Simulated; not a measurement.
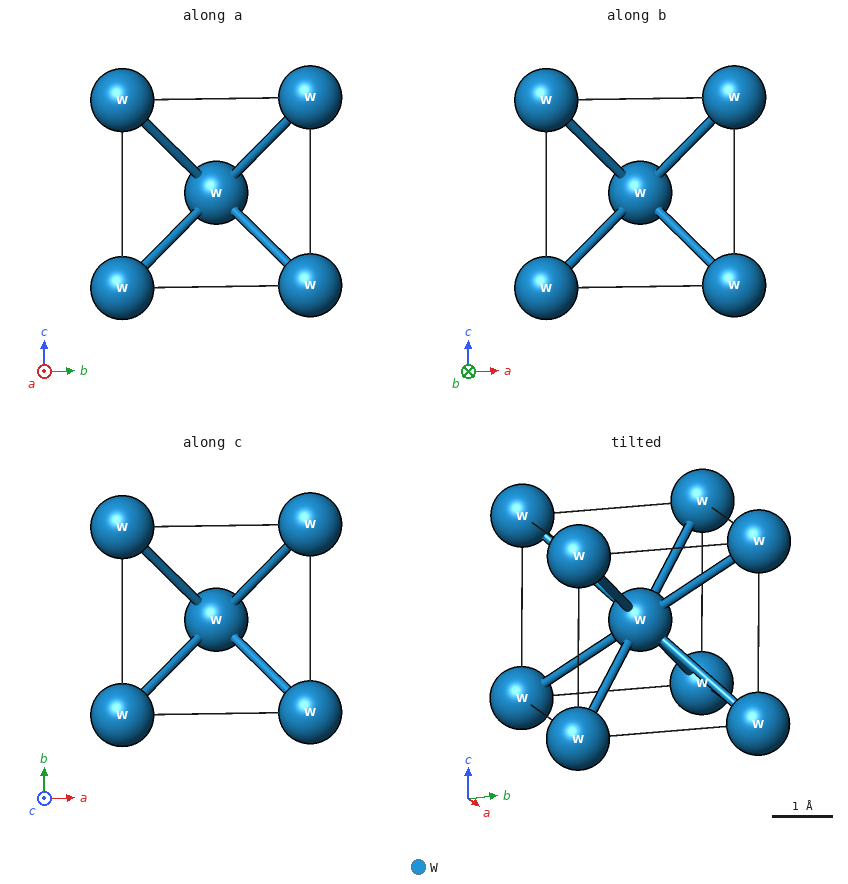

An orthographic ball-and-stick view of the structure, along the a axis, along the b axis, along the c axis and slightly off an axis. Atoms at the boundary of the drawn cell (a repeat of the simulation cell) (the box) are drawn once for each face, edge or corner they touch.

Lattice parameters: a = 3.1847 Å, b = 3.1847 Å, c = 3.1847 Å, α = 89.137°, β = 89.137°, γ = 89.137°.

Write down what is shown as a CIF in P1 with every atom of the cell.

```cif
data_structure
_symmetry_space_group_name_H-M 'P 1'
_symmetry_Int_Tables_number 1
_cell_length_a 3.1847
_cell_length_b 3.1847
_cell_length_c 3.1847
_cell_angle_alpha 89.137
_cell_angle_beta 89.137
_cell_angle_gamma 89.137
_cell_volume 32.29
loop_
_atom_site_label
_atom_site_type_symbol
_atom_site_fract_x
_atom_site_fract_y
_atom_site_fract_z
_atom_site_occupancy
W1 W 0.0000 0.0000 0.0000 1
W2 W 0.5000 0.5000 0.5000 1
```

Its origin is a structure type filled with this element by a generator (whether the element takes this form wasn't checked). The cell was then strained or its atoms displaced on purpose. A calculation with the program used it as input.

Cost: the run behind this took 3.5 s on one thread of Intel Xeon Platinum 8488C (Sapphire Rapids). Command: `dft run input.yaml --threads 1 --pin off --max-ram 2048MiB --backend cpu --events-out ev --progress --plain --runs-dir out`. The host was shared, and the program was a development build.
